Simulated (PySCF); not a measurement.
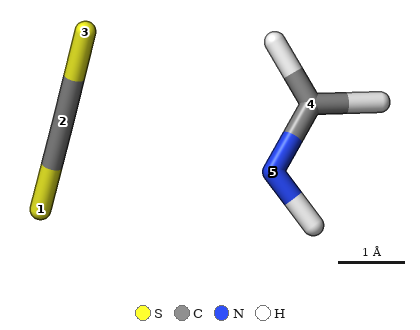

The structure as given in the input (stick view, seen on its broad side; atoms are numbered from 1 in the order of the input). Bond lengths as drawn: C–H 1.10 Å, C–N 1.26 Å, C–S 1.55 to 1.56 Å and H–N 1.02 Å.

## Frequency calculation, with input and output: C2H3NS2

System: C2H3NS2.
Method: PBE0-D3(BJ)/def2-SVPD harmonic vibrations by differences of gradients, gas phase (PySCF 2.14.0).

The geometry comes from this level: PBE0-D3(BJ)/def2-SVPD.

Input file
```
{"job": {"kind": "irdft", "xc": "PBE0", "basis": "def2-SVPD", "disp": "d3bj", "grid": 2}, "charge": 0, "multiplicity": 1, "parts": [{"atoms": "0-2", "charge": 0, "multiplicity": 1}, {"atoms": "3-7", "charge": 0, "multiplicity": 1}]}
S     -1.712940     0.063899    -0.091957
C     -0.159411     0.103791    -0.051547
S      1.397221     0.148381    -0.025602
C      0.846160    -2.069065     2.900416
N     -0.029621    -1.163702     3.010224
H      0.954438    -2.924887     3.588871
H      1.559587    -2.015717     2.065062
H     -0.634097    -1.321263     3.819479
```

The first line tells a small driver script what to run in PySCF; the rest is the geometry in Å.

Run on 1 CPU thread, shared host.

Run as:
```bash
OMP_NUM_THREADS=1 python <driver script> task.json out
```

Log
```
coarse grid: 8344 points
cycle   1  E = -928.2367683481  dE =  4.651e-01  |g| = 3.384e-01  |ddm| = 3.587e+00
cycle   2  E = -928.1773858506  dE =  5.938e-02  |g| = 6.108e-01  |ddm| = 1.039e+00
cycle   3  E = -928.2660508102  dE = -8.866e-02  |g| = 6.134e-02  |ddm| = 6.238e-01
cycle   4  E = -928.2668049906  dE = -7.542e-04  |g| = 3.369e-02  |ddm| = 1.043e-01
cycle   5  E = -928.2670589753  dE = -2.540e-04  |g| = 1.629e-02  |ddm| = 4.997e-02
cycle   6  E = -928.2671326928  dE = -7.372e-05  |g| = 3.168e-03  |ddm| = 2.120e-02
cycle   7  E = -928.2671350211  dE = -2.328e-06  |g| = 1.756e-03  |ddm| = 5.968e-03
final grid: 73016 points
cycle   8  E = -928.3523564732  dE =  6.786e-06  |g| = 1.184e-02  |ddm| = 5.045e-02
cycle   9  E = -928.3522324983  dE =  1.240e-04  |g| = 2.414e-02  |ddm| = 3.638e-02
cycle  10  E = -928.3523922363  dE = -1.597e-04  |g| = 2.201e-03  |ddm| = 2.550e-02
cycle  11  E = -928.3523936285  dE = -1.392e-06  |g| = 5.826e-04  |ddm| = 3.225e-03
cycle  12  E = -928.3523937392  dE = -1.107e-07  |g| = 1.848e-04  |ddm| = 9.858e-04
cycle  13  E = -928.3523937505  dE = -1.131e-08  |g| = 3.157e-05  |ddm| = 2.656e-04
cycle  14  E = -928.3523937506  dE = -1.312e-10  |g| = 2.281e-05  |ddm| = 5.191e-05
```

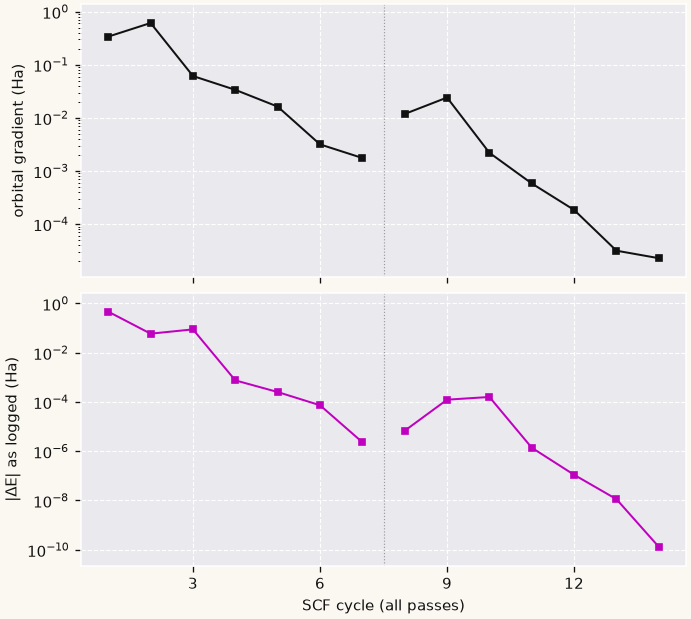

Convergence of the self-consistent field: orbital gradient and size of the energy change against the SCF cycle. The dotted line marks the change from a coarse to the final integration grid. The first 7 cycles use a coarse grid, the final grid takes over at cycle 8, and the field converges after 14 cycles in all.

```
converged SCF energy = -928.3523937506

mode    cm-1     km/mol
  1      27.0      1.88
  2      47.4      0.60
  3      70.3      1.67
  4      91.6      6.14
  5     108.2     33.94
  6     385.6      1.62
  7     400.4      3.09
  8     695.8      0.03
  9    1058.5     29.19
 10    1113.7     12.05
 11    1164.0     35.92
 12    1343.9     33.21
 13    1470.7     24.89
 14    1603.4    659.10
 15    1754.8     20.85
 16    3035.2     46.32
 17    3141.8     24.26
 18    3507.8      1.51
```

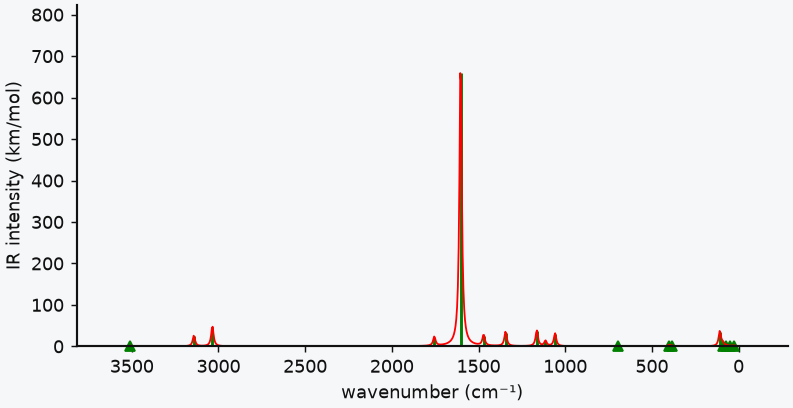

Harmonic infrared spectrum, unscaled: sticks (degenerate modes added up, dark ones marked on the axis) with a Lorentzian envelope of 16 cm⁻¹ full width, scaled to the tallest stick. 18 modes from 27 to 3508 cm⁻¹, none imaginary. The strongest line is at 1603 cm⁻¹ (659 km/mol).

Results in brief

- outcome: converged
- total energy: −928.352394 hartree
- wall time: 11 min
- peak memory: 0.63 GiB

Hardware used: one thread of Arm Neoverse N1. The machine was shared with other jobs.
